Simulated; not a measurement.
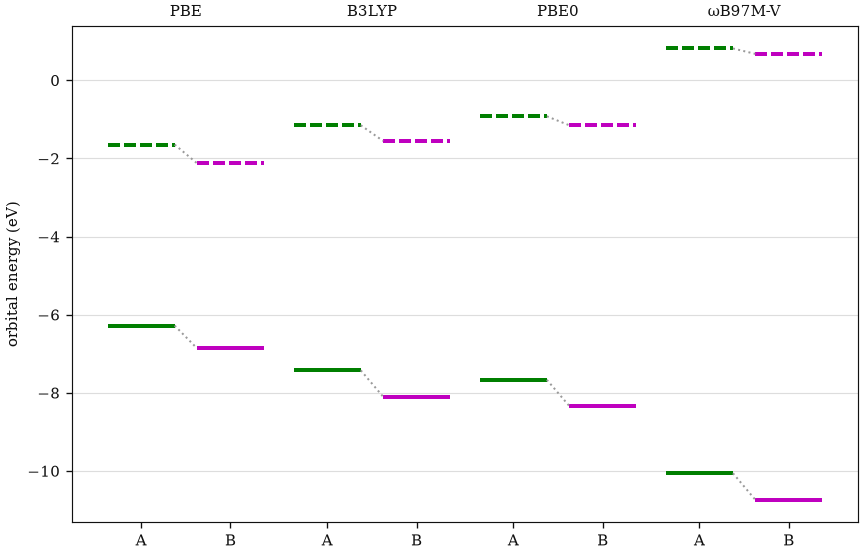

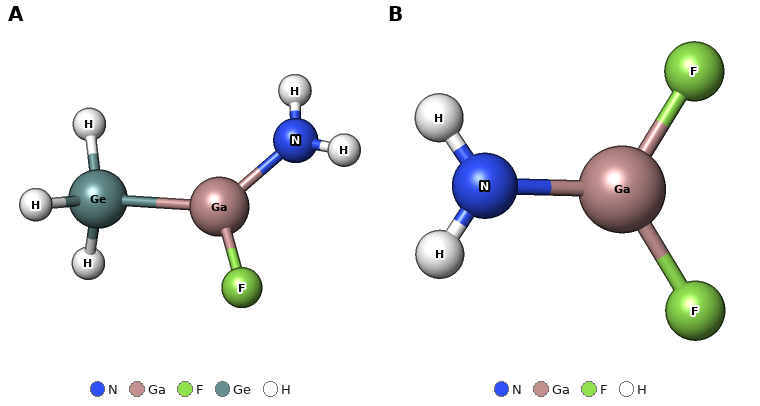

One change: A, GaGeNH₅F (SMILES [NH2][Ga]([F])[GeH3]), becomes B, GaNH₂F₂ (SMILES [NH2][Ga]([F])[F]). GeH₃ on Ga is replaced by F. HOMO (solid) and LUMO (dashed) computed in def2-TZVPP at PBE0-D4/def2-TZVP geometries, both minima by their frequencies, gas phase. Empty levels above zero depend strongly on the basis.

Q: What does the change do to HOMO and LUMO?

A: PBE: the HOMO falls by 0.58 eV, the LUMO falls by 0.48 eV, and the separation goes from 4.63 to 4.74 eV. B3LYP: the HOMO falls by 0.67 eV, the LUMO falls by 0.40 eV, and the separation goes from 6.27 to 6.55 eV. PBE0: the HOMO falls by 0.67 eV, the LUMO falls by 0.23 eV, and the separation goes from 6.75 to 7.18 eV. ωB97M-V: the HOMO falls by 0.68 eV, the LUMO falls by 0.14 eV, and the separation goes from 10.87 to 11.41 eV.

Q: Do the functionals agree on the effect?

A: They agree on the direction for both levels; the HOMO shift lies between −0.68 and −0.58 eV and the LUMO shift between −0.48 and −0.14 eV, while the separations themselves differ by up to 6.7 eV between functionals.
